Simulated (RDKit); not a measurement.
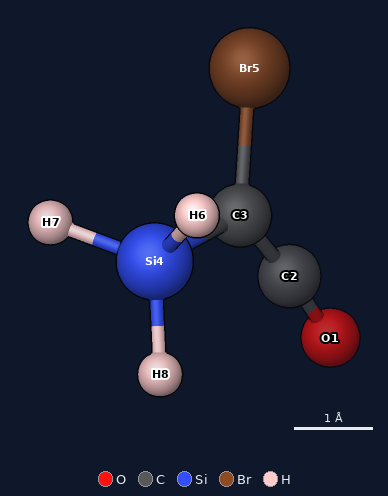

*The structure (ball-and-stick view, seen at a tilt; atoms are numbered from 1 in the order of the input).*

Bond lengths as drawn: Br–C 1.92 Å, C–C 1.29 Å, C–O 1.16 Å, C–Si 1.89 Å and H–Si 1.46 Å.

# Single-point calculation, with input and output: C2H3BrOSi

C2H3BrOSi, SMILES O=C=C([SiH3])Br, computed with MMFF94 (RDKit 2026.09.1).

The geometry comes from this level: GFN2-xTB.

## The program's output
```
perceived SMILES: O=C=C([SiH3])Br
MMFF94 energy -9.54207 kcal/mol, gradient norm 82.4582 kcal/mol/angstrom
atom  type  charge   gradient
O 1      7  -0.4870   -21.8152   19.2879   -7.4625
C 2      4   0.4220    28.6879  -14.6252    6.4021
C 3      2  -0.0540    20.1686  -34.4006   12.5309
Si4     19   0.8290   -46.3938    2.1622   -3.3723
Br5     13  -0.1100     1.6201   24.1322   -7.7409
H 6      5  -0.2000     6.4190   -4.1505   -4.9443
H 7      5  -0.2000     5.3618    0.0277    6.9037
H 8      5  -0.2000     5.9515    7.5663   -2.3167
Bond             2.63319 kcal/mol
Angle            2.18684 kcal/mol
StretchBend     -0.26941 kcal/mol
Oop              0.00018 kcal/mol
Torsion          0.00000 kcal/mol
VdW             -0.10272 kcal/mol
Ele            -13.99015 kcal/mol
```

This output came from the following input.

## Input (job.py)
```python
# MMFF94 energy with RDKit
import json
import numpy as np
from rdkit import Chem
from rdkit.Chem import AllChem
from rdkit.Chem import rdDetermineBonds

molecule = Chem.MolFromXYZFile("mol.xyz")
rdDetermineBonds.DetermineBonds(molecule, charge=0)
print("perceived SMILES:", Chem.MolToSmiles(Chem.RemoveHs(molecule)))
symbols = [a.GetSymbol() for a in molecule.GetAtoms()]
start = molecule.GetConformer().GetPositions().copy()

props = AllChem.MMFFGetMoleculeProperties(molecule, mmffVariant="MMFF94")
ff = AllChem.MMFFGetMoleculeForceField(molecule, props)
e = ff.CalcEnergy()
g = np.array(ff.CalcGrad()).reshape(-1, 3)
print(f"MMFF94 energy {e:.5f} kcal/mol, gradient norm {np.linalg.norm(g):.4f} kcal/mol/angstrom")
print("atom  type  charge   gradient")
for i, a in enumerate(symbols):
    print(f"{a:<2}{i + 1:<3} {props.GetMMFFAtomType(i):4d} {props.GetMMFFPartialCharge(i):8.4f}  " + " ".join(f"{c:9.4f}" for c in g[i]))
names = ["Bond", "Angle", "StretchBend", "Oop", "Torsion", "VdW", "Ele"]
terms = []
for name in names:
    for other in names:
        getattr(props, f"SetMMFF{other}Term")(other == name)
    terms.append(AllChem.MMFFGetMoleculeForceField(molecule, props).CalcEnergy())
    print(f"{name:<12} {terms[-1]:11.5f} kcal/mol")
json.dump(dict(symbols=symbols, start=start.tolist(), energy=e, gradient=g.tolist(), charges_other=[props.GetMMFFPartialCharge(i) for i in range(len(symbols))], atom_types=[str(props.GetMMFFAtomType(i)) for i in range(len(symbols))], energy_term_names=names, energy_terms=terms), open("results.json", "w"))
```

## File mol.xyz
```
8

O      2.206100    -1.584190     0.644690
C      1.552960    -0.680480     0.315100
C      0.726290     0.246830    -0.031730
Si    -1.154950     0.038240    -0.082500
Br     1.379700     1.970850    -0.553810
H     -1.708450     1.061090     0.802980
H     -1.564540     0.266670    -1.467750
H     -1.437110    -1.319010     0.373030
```

Launched with:
```bash
python job.py
```

## Key numbers

```json
{"quantity": "outcome", "value": "converged"}
{"quantity": "total energy", "value": "−0.015206 hartree"}
{"quantity": "largest force", "value": "2.019 eV/Å"}
{"quantity": "hardware", "value": "1 thread of Arm Neoverse V2, 24 GiB of memory available, shared host"}
{"quantity": "peak memory", "value": "0.075 GiB"}
```

Time and hardware: the RDKit run behind this (8 atoms in its input) took 0.16 s of wall time on one thread of Arm Neoverse V2. The machine was shared, so the time is rough.
